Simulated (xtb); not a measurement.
# Energy and gradient calculation of C₂H₇FOSi

C₂H₇FOSi, SMILES CC(O)(F)[SiH3], computed with GFN2-xTB (xtb 6.7.1).

The geometry was optimised with GFN2-xTB.

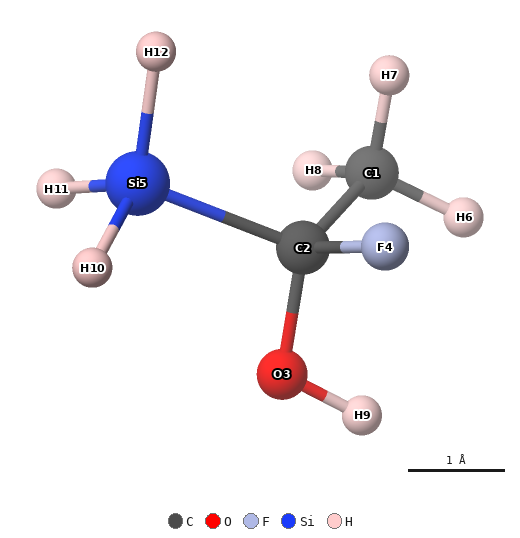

Figure 1. The structure (ball-and-stick view, seen at a tilt; atoms are numbered from 1 in the order of the input).

### Input file (start.xyz)
```
12

C     -0.97125    -0.29446     0.98508
C      0.03246     0.44790     0.11811
O     -0.56086     1.33562    -0.75972
F      0.83434     1.20452     1.00205
Si     1.19480    -0.63789    -0.97510
H     -1.58095     0.41009     1.55312
H     -0.44608    -0.94132     1.68237
H     -1.61698    -0.89625     0.35194
H     -1.13301     1.95278    -0.28192
H      2.08024     0.27772    -1.68244
H      0.31923    -1.37897    -1.88084
H      1.92516    -1.53493    -0.07877
```

Run on 1 thread of Intel Xeon (Granite Rapids), 64 GiB of memory available, shared host.

Launched with:
```bash
xtb start.xyz --acc 0.01 --chrg 0 --gfn 2 --grad | tee out.txt
```

### Log
```
* xtb version 6.7.1
   ID    Z sym.   atoms
    1    6 C      1, 2
    2    8 O      3
    3    9 F      4
    4   14 Si     5
    5    1 H      6-12

           -------------------------------------------------
          |                Calculation Setup                |
           -------------------------------------------------

          program call               : xtb start.xyz --acc 0.01 --chrg 0 --gfn 2 --grad
          coordinate file            : start.xyz
          omp threads                :                     1

           -------------------------------------------------
          |                 G F N 2 - x T B                 |
           -------------------------------------------------

      * Hamiltonian:
        H0-scaling (s, p, d)           1.850000    2.230000    2.230000
        zeta-weighting                 0.500000
      * Dispersion:
        s8                             2.700000
        a1                             0.520000
        a2                             5.000000
        s9                             5.000000
      * Repulsion:
        kExp                           1.500000    1.000000
        rExp                           1.000000
      * Coulomb:
        alpha                          2.000000
        third order                    shell-resolved
        anisotropic                    true
        a3                             3.000000
        a5                             4.000000
        cn-shift                       1.200000
        cn-exp                         4.000000
        max-rad                        5.000000

          ...................................................
          :                      SETUP                      :
          :.................................................:
          :  # basis functions                  33          :
          :  # atomic orbitals                  32          :
          :  # shells                           18          :
          :  # electrons                        32          :
          :  max. iterations                   250          :
          :  Hamiltonian                  GFN2-xTB          :
          :  restarted?                      false          :
          :  GBSA solvation                  false          :
          :  PC potential                    false          :
          :  electronic temp.          300.0000000     K    :
          :  accuracy                    0.0100000          :
          :  -> integral cutoff          0.4500000E+02      :
          :  -> integral neglect         0.1000000E-09      :
          :  -> SCF convergence          0.1000000E-07 Eh   :
          :  -> wf. convergence          0.1000000E-05 e    :
          :  Broyden damping             0.4000000          :
          :  net charge                          0          :
          :  unpaired electrons                  0          :
          ...................................................

 iter      E             dE          RMSdq      gap      omega  full diag
   1    -18.4423904 -0.184424E+02  0.527E+00    5.90       0.0  T
   2    -18.5121026 -0.697122E-01  0.298E+00    5.15       1.0  T
   3    -18.5135020 -0.139940E-02  0.148E+00    5.42       1.0  T
   4    -18.5137254 -0.223369E-03  0.529E-01    5.60       1.0  T
   5    -18.5138764 -0.150987E-03  0.187E-01    5.55       1.0  T
   6    -18.5139170 -0.405948E-04  0.824E-02    5.53       1.0  T
   7    -18.5139276 -0.106019E-04  0.363E-02    5.52       1.0  T
   8    -18.5139285 -0.889402E-06  0.762E-03    5.52       3.8  T
   9    -18.5139285 -0.239466E-07  0.174E-03    5.52      16.6  T
  10    -18.5139285 -0.802789E-08  0.583E-04    5.52      49.5  T
  11    -18.5139285 -0.350504E-09  0.160E-04    5.52     180.4  T
  12    -18.5139285 -0.200373E-10  0.426E-05    5.52     677.6  T
  13    -18.5139285 -0.180123E-11  0.106E-05    5.52    2730.1  T
  14    -18.5139285 -0.426326E-13  0.467E-06    5.52    6181.1  T
  15    -18.5139285 -0.213163E-13  0.784E-07    5.52   36841.9  T

   *** convergence criteria satisfied after 15 iterations ***

         #    Occupation            Energy/Eh            Energy/eV
      -------------------------------------------------------------
         1        2.0000           -0.7920627             -21.5531
       ...           ...                  ...                  ...
        10        2.0000           -0.4823143             -13.1244
        11        2.0000           -0.4745730             -12.9138
        12        2.0000           -0.4577492             -12.4560
        13        2.0000           -0.4419923             -12.0272
        14        2.0000           -0.4410030             -12.0003
        15        2.0000           -0.4396072             -11.9623
        16        2.0000           -0.3987504             -10.8506 (HOMO)
        17                         -0.1958132              -5.3283 (LUMO)
        18                         -0.1926631              -5.2426
        19                         -0.1883861              -5.1262
        20                         -0.1003264              -2.7300
        21                         -0.0949555              -2.5839
       ...                                ...                  ...
        32                          0.6799106              18.5013
      -------------------------------------------------------------
                  HL-Gap            0.2029372 Eh            5.5222 eV
             Fermi-level           -0.2972818 Eh           -8.0895 eV

 SCC (total)                   0 d,  0 h,  0 min,  0.005 sec
 SCC setup                      ...        0 min,  0.000 sec (  1.412%)
 Dispersion                     ...        0 min,  0.000 sec (  0.833%)
 classical contributions        ...        0 min,  0.000 sec (  0.305%)
 integral evaluation            ...        0 min,  0.001 sec ( 16.962%)
 iterations                     ...        0 min,  0.003 sec ( 50.540%)
 molecular gradient             ...        0 min,  0.001 sec ( 28.718%)
 printout                       ...        0 min,  0.000 sec (  1.086%)

         :::::::::::::::::::::::::::::::::::::::::::::::::::::
         ::                     SUMMARY                     ::
         :::::::::::::::::::::::::::::::::::::::::::::::::::::
         :: total energy             -18.379662103425 Eh    ::
         :: gradient norm              0.000288716075 Eh/a0 ::
         :: HOMO-LUMO gap              5.522201237354 eV    ::
         ::.................................................::
         :: SCC energy               -18.513920462306 Eh    ::
         :: -> isotropic ES            0.054675756772 Eh    ::
         :: -> anisotropic ES          0.001386746874 Eh    ::
         :: -> anisotropic XC         -0.003480959044 Eh    ::
         :: -> dispersion             -0.006507570886 Eh    ::
         :: repulsion energy           0.134258358881 Eh    ::
         :: add. restraining           0.000000000000 Eh    ::
         :: total charge              -0.000000000000 e     ::
         :::::::::::::::::::::::::::::::::::::::::::::::::::::

           -------------------------------------------------
          |                Property Printout                |
           -------------------------------------------------

    * Orbital Energies and Occupations

         #    Occupation            Energy/Eh            Energy/eV
      -------------------------------------------------------------
         1        2.0000           -0.7920627             -21.5531
       ...           ...                  ...                  ...
         4        2.0000           -0.6272780             -17.0691
         5        2.0000           -0.6053980             -16.4737
         6        2.0000           -0.5631920             -15.3252
         7        2.0000           -0.5373812             -14.6229
         8        2.0000           -0.5269934             -14.3402
         9        2.0000           -0.4973354             -13.5332
        10        2.0000           -0.4823143             -13.1244
        11        2.0000           -0.4745730             -12.9138
        12        2.0000           -0.4577492             -12.4560
        13        2.0000           -0.4419923             -12.0272
        14        2.0000           -0.4410030             -12.0003
        15        2.0000           -0.4396072             -11.9623
        16        2.0000           -0.3987504             -10.8506 (HOMO)
        17                         -0.1958132              -5.3283 (LUMO)
        18                         -0.1926631              -5.2426
        19                         -0.1883861              -5.1262
        20                         -0.1003264              -2.7300
        21                         -0.0949555              -2.5839
        22                          0.0383271               1.0429
        23                          0.0940137               2.5582
        24                          0.1302590               3.5445
        25                          0.1546331               4.2078
        26                          0.1838973               5.0041
        27                          0.2253989               6.1334
       ...                                ...                  ...
        32                          0.6799106              18.5013
      -------------------------------------------------------------
                  HL-Gap            0.2029372 Eh            5.5222 eV
             Fermi-level           -0.2972818 Eh           -8.0895 eV

     #   Z          covCN         q      C6AA      α(0)
     1   6 C        3.758    -0.123    22.914     6.825
     2   6 C        3.478     0.182    19.402     6.589
     3   8 O        1.674    -0.445    21.742     6.295
     4   9 F        0.790    -0.305    12.376     4.156
     5  14 Si       3.657     0.459    98.481    19.023
     6   1 H        0.924     0.046     2.369     2.407
     7   1 H        0.925     0.047     2.352     2.398
     8   1 H        0.925     0.042     2.428     2.437
     9   1 H        0.805     0.300     0.722     1.335
    10   1 H        0.920    -0.056     4.253     3.225
    11   1 H        0.919    -0.073     4.697     3.390
    12   1 H        0.918    -0.073     4.714     3.396

 Mol. C6AA /au·bohr⁶  :       1499.788025
 Mol. C8AA /au·bohr⁸  :      43025.844849
 Mol. α(0) /au        :         61.474980

Wiberg/Mayer (AO) data.
largest (>0.10) Wiberg bond orders for each atom

 ---------------------------------------------------------------------------
     #   Z sym  total        # sym  WBO       # sym  WBO       # sym  WBO
 ---------------------------------------------------------------------------
     1   6 C    3.995 --     2 C    1.011     8 H    0.987     7 H    0.987
                             6 H    0.979
     2   6 C    3.814 --     3 O    1.037     1 C    1.011     4 F    0.883
                             5 Si   0.794
     3   8 O    2.008 --     2 C    1.037     9 H    0.881
     4   9 F    0.974 --     2 C    0.883
     5  14 Si   3.545 --    10 H    0.904    11 H    0.900    12 H    0.900
                             2 C    0.794
     6   1 H    0.998 --     1 C    0.979
     7   1 H    0.998 --     1 C    0.987
     8   1 H    0.998 --     1 C    0.987
     9   1 H    0.910 --     3 O    0.881
    10   1 H    0.997 --     5 Si   0.904
    11   1 H    0.995 --     5 Si   0.900
    12   1 H    0.995 --     5 Si   0.900
 ---------------------------------------------------------------------------

Topologies differ in total number of bonds
Writing topology from bond orders to xtbtopo.mol

molecular dipole:
                 x           y           z       tot (Debye)
 q only:       -0.214      -0.789      -0.369
   full:       -0.598      -0.478      -0.067       1.952
molecular quadrupole (traceless):
                xx          xy          yy          xz          yz          zz
 q only:        1.899      -4.026      -0.218      -3.670       0.106      -1.681
  q+dip:        1.949      -3.783       0.515      -3.464      -0.498      -2.464
   full:        1.993      -4.508       0.424      -4.024       0.143      -2.417

           -------------------------------------------------
          | TOTAL ENERGY              -18.379662103425 Eh   |
          | GRADIENT NORM               0.000288716075 Eh/α |
          | HOMO-LUMO GAP               5.522201237354 eV   |
           -------------------------------------------------

------------------------------------------------------------------------
------------------------------------------------------------------------
 total:
 *  cpu-time:     0 d,  0 h,  0 min,  0.011 sec
 * ratio c/w:     1.000 speedup
 SCF:
 *  cpu-time:     0 d,  0 h,  0 min,  0.005 sec
 * ratio c/w:     1.000 speedup
```

### Standard error
```
normal termination of xtb
```

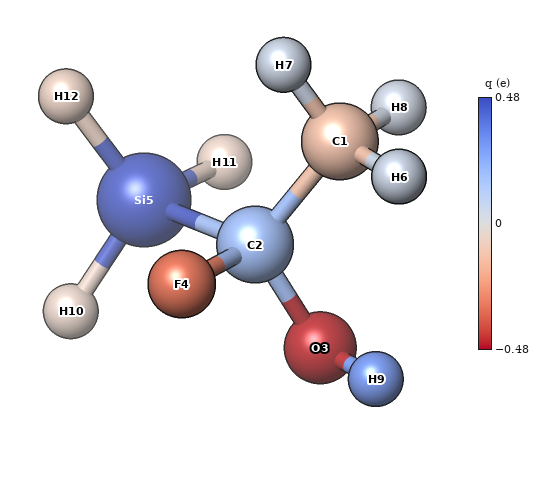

Figure 2. Mulliken charges, as the colour of each atom (ball-and-stick view, seen at a tilt; atoms are numbered from 1 in the order of the input). By element: C −0.12 to +0.18, O −0.45, F −0.30, Si +0.46 and H −0.07 to +0.30 e.

### Results in brief

| quantity | value |
| --- | --- |
| outcome | converged |
| electrons treated | 32 |
| total energy | −18.379662 hartree |
| dispersion energy | −0.006508 hartree |
| basis functions | 33 |
| largest force | 0.008 eV/Å |
| HOMO | −10.85 eV |
| LUMO | −5.33 eV |
| dipole moment | 1.95 D |
| peak memory | 0.074 GiB |

### Notes

Settings noted for this run: method = gfn2-xtb; task = gradient; geo = {"prev": "A"}; x = {"accuracy": 0.01}.
